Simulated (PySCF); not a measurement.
**CF (SMILES [C]F): UCCSD(T)/cc-pVTZ**

What is the vertical ionisation energy of CF at UCCSD(T)/cc-pVTZ? 

The results are computed with PySCF 2.14.0.

4 further runs of the same task are left out: 4 set aside as unsound or not needed. Runs told in other sessions of the task aren't counted.

## 1. Starting point

CF has 2 atoms, charge 0, and is taken as a doublet. As SMILES, `[C]F`. Geometry: relaxed at GFN2-xTB.

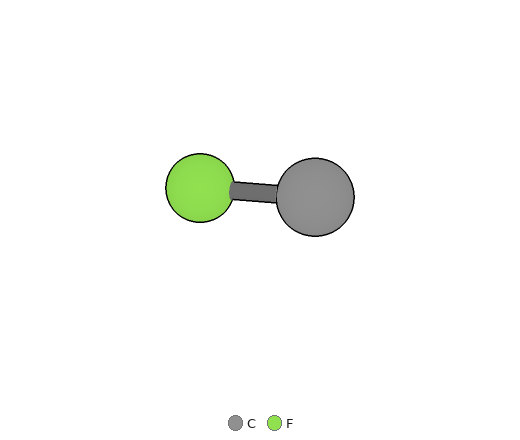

Viewed from a chosen angle; carbon grey, fluorine green.

## 2. The energy at UCCSD(T)/cc-pVTZ

Contents of job.py:

```python
# CF
from pyscf import gto, cc

mol = gto.Mole()
mol.atom = '''
C      0.000000     0.000000     0.000000
F      0.000000     0.000000     1.274400
'''
mol.charge = 0
mol.basis = 'cc-pvtz'
mol.spin = 1
mol.verbose = 4
mol.max_memory = 1860
mol.build()

myscf = mol.UHF()
myscf.conv_tol = 1e-10
myscf.kernel()
if not myscf.converged:
    myscf = myscf.newton().run(myscf.mo_coeff, myscf.mo_occ)

mycc = cc.CCSD(myscf, frozen=2)
mycc.kernel()
e_t = mycc.ccsd_t()
e_final = mycc.e_tot + e_t
print(f'total energy: {e_final:.8f} hartree')
```

The run is started by

```
$ OMP_NUM_THREADS=1 python job.py
```

The log of the run:

```text
PySCF version 2.14.0

[INPUT] num. atoms = 2
[INPUT] num. electrons = 15
[INPUT] charge = 0
[INPUT] spin (= nelec alpha-beta = 2S) = 1
[INPUT] symmetry False subgroup None
[INPUT] Mole.unit = angstrom
[INPUT] Symbol           X                Y                Z      unit          X                Y                Z       unit  Magmom
[INPUT]  1 C      0.000000000000   0.000000000000   0.000000000000 AA    0.000000000000   0.000000000000   0.000000000000 Bohr   0.0
[INPUT]  2 F      0.000000000000   0.000000000000   1.274400000000 AA    0.000000000000   0.000000000000   2.408266973146 Bohr   0.0

nuclear repulsion = 22.4227631745763
number of shells = 18
number of NR pGTOs = 84
number of NR cGTOs = 60
basis = cc-pvtz
ecp = {}

******** <class 'pyscf.scf.uhf.UHF'> ********
method = UHF
initial guess = minao
damping factor = 0
level_shift factor = 0
DIIS = <class 'pyscf.scf.diis.CDIIS'>
diis_start_cycle = 1
diis_space = 8
diis_damp = 0
SCF conv_tol = 1e-10
SCF conv_tol_grad = None
SCF max_cycles = 50
direct_scf = True
direct_scf_tol = 1e-13
number electrons alpha = 8  beta = 7
Set gradient conv threshold to 1e-05
init E= -137.175323346354

[... the frontier-level lines of each cycle are left out ...]


cycle= 1 E= -137.16414040782  delta_E= 0.0112  |g|= 0.331  |ddm|= 0.919
cycle= 2 E= -137.211480029567  delta_E= -0.0473  |g|= 0.181  |ddm|= 0.329
cycle= 3 E= -137.222511421501  delta_E= -0.011  |g|= 0.0514  |ddm|= 0.0823
cycle= 4 E= -137.224281320897  delta_E= -0.00177  |g|= 0.0183  |ddm|= 0.0476
cycle= 5 E= -137.224799543919  delta_E= -0.000518  |g|= 0.00501  |ddm|= 0.0376
cycle= 6 E= -137.224841390403  delta_E= -4.18e-05  |g|= 0.00133  |ddm|= 0.0108
cycle= 7 E= -137.224844016918  delta_E= -2.63e-06  |g|= 0.000393  |ddm|= 0.00255
cycle= 8 E= -137.224844251451  delta_E= -2.35e-07  |g|= 0.000163  |ddm|= 0.00051
cycle= 9 E= -137.224844302092  delta_E= -5.06e-08  |g|= 5.14e-05  |ddm|= 0.000242
cycle= 10 E= -137.224844307157  delta_E= -5.06e-09  |g|= 1.55e-05  |ddm|= 8.73e-05
cycle= 11 E= -137.224844307563  delta_E= -4.06e-10  |g|= 4.44e-06  |ddm|= 2.49e-05
cycle= 12 E= -137.22484430759  delta_E= -2.74e-11  |g|= 1.86e-06  |ddm|= 5.53e-06
Extra cycle  E= -137.224844307593  delta_E= -3.04e-12  |g|= 1.16e-06  |ddm|= 1.69e-06
converged SCF energy = -137.224844307593  <S^2> = 0.76194679  2S+1 = 2.0119113

******** <class 'pyscf.cc.uccsd.UCCSD'> ********
CC2 = 0
CCSD nocc = (np.int64(6), np.int64(5)), nmo = (58, 58)
frozen orbitals 2
max_cycle = 50
direct = 0
conv_tol = 1e-07
conv_tol_normt = 1e-06
diis_space = 6
diis_start_cycle = 0
diis_start_energy_diff = 1e+09
Init t2, MP2 energy = -0.352294548765508
Init E_corr(UCCSD) = -0.352294548766315
cycle = 1  E_corr(UCCSD) = -0.352539289243489  dE = -0.000244740477  norm(t1,t2) = 0.0843274
cycle = 2  E_corr(UCCSD) = -0.364188315216865  dE = -0.011649026  norm(t1,t2) = 0.0296525
cycle = 3  E_corr(UCCSD) = -0.364232379180112  dE = -4.40639632e-05  norm(t1,t2) = 0.0196175
cycle = 4  E_corr(UCCSD) = -0.366754101208419  dE = -0.00252172203  norm(t1,t2) = 0.00900181
cycle = 5  E_corr(UCCSD) = -0.366782127958293  dE = -2.80267499e-05  norm(t1,t2) = 0.00144858
cycle = 6  E_corr(UCCSD) = -0.36668261398979  dE = 9.95139685e-05  norm(t1,t2) = 0.000495878
cycle = 7  E_corr(UCCSD) = -0.36669102095379  dE = -8.406964e-06  norm(t1,t2) = 0.000154367
cycle = 8  E_corr(UCCSD) = -0.366695185892345  dE = -4.16493856e-06  norm(t1,t2) = 5.30256e-05
cycle = 9  E_corr(UCCSD) = -0.366692675170278  dE = 2.51072207e-06  norm(t1,t2) = 1.71761e-05
cycle = 10  E_corr(UCCSD) = -0.366692905895209  dE = -2.30724931e-07  norm(t1,t2) = 7.63796e-06
cycle = 11  E_corr(UCCSD) = -0.366692827901724  dE = 7.79934854e-08  norm(t1,t2) = 2.19227e-06
cycle = 12  E_corr(UCCSD) = -0.366692852557102  dE = -2.46553784e-08  norm(t1,t2) = 1.06451e-06
cycle = 13  E_corr(UCCSD) = -0.36669284306977  dE = 9.48733214e-09  norm(t1,t2) = 4.48632e-07
UCCSD converged
E(UCCSD) = -137.591537150663  E_corr = -0.3666928430697702
UCCSD(T) correction = -0.0130133683293055
total energy: -137.60455052 hartree
```

Run time: 14 s. Hardware: 1 thread of Arm Neoverse V1, shared host; peak memory 0.61 GiB.

## 3. The singlet cation at the same level

Contents of input.py:

```python
from pyscf import gto, scf, cc

system = gto.M(
    atom='''
C      0.000000     0.000000     0.000000
F      0.000000     0.000000     2.408267
''',
    charge=1,
    unit='bohr',
    max_memory=1860,
    basis='cc-pvtz',
    verbose=3,
)

mf = scf.RHF(system)
mf.conv_tol = 1e-10
mf.kernel()
if not mf.converged:
    mf = mf.newton().run(mf.mo_coeff, mf.mo_occ)

mycc = cc.CCSD(mf, frozen=2)
mycc.kernel()
e_t = mycc.ccsd_t()
etot = mycc.e_tot + e_t
print('Final energy', etot)
```

The run is started by

```
$ OMP_NUM_THREADS=1 python input.py
```

The log of the run:

```text
converged SCF energy = -136.872719501909
E(CCSD) = -137.2430511005205  E_corr = -0.3703315986114107
CCSD(T) correction = -0.0171096219322597
Final energy -137.26016072245278
```

It took 3 s on 1 thread of Arm Neoverse V1, shared host; peak memory 0.18 GiB.

## 4. What came out

Level: UCCSD(T)/cc-pVTZ, 2 core orbitals frozen.

| quantity | value |
| --- | --- |
| doublet CF: total energy | -137.60455 Eh |
| doublet CF: dipole moment (Hartree–Fock density) | 0.41 D |
| doublet CF: HOMO energy (Hartree–Fock orbitals) (highest over α and β) | -10.84 eV |
| doublet CF: LUMO energy (Hartree–Fock orbitals) (lowest over α and β) | 1.94 eV |
| doublet CF: correlation energy (2 core orbitals frozen) | -379.7 mEh |
| doublet CF: (T) correction | -13.01 mEh |
| doublet CF: ⟨S²⟩ of the reference determinant | 0.762 |
| doublet CF: T1 diagnostic | 0.020 |
| singlet cation: total energy | -137.26016 Eh |
| singlet cation: HOMO energy (Hartree–Fock orbitals) | -26.84 eV |
| singlet cation: LUMO energy (Hartree–Fock orbitals) | -8.41 eV |
| singlet cation: HOMO–LUMO gap (Hartree–Fock orbitals) | 18.43 eV |
| singlet cation: correlation energy (2 core orbitals frozen) | -387.4 mEh |
| singlet cation: (T) correction | -17.11 mEh |
| singlet cation: T1 diagnostic | 0.028 |
| vertical ionisation energy (to the singlet cation) | 9.371 eV |

Removing an electron at fixed nuclei costs 9.37 eV (904 kJ/mol). The triples (doublet CF) make up 3.4 % of the correlation energy. The T1 diagnostic (singlet cation) of 0.028 is above the customary mark for such species, so a single reference may not serve. The triples (singlet cation) make up 4.4 % of the correlation energy.
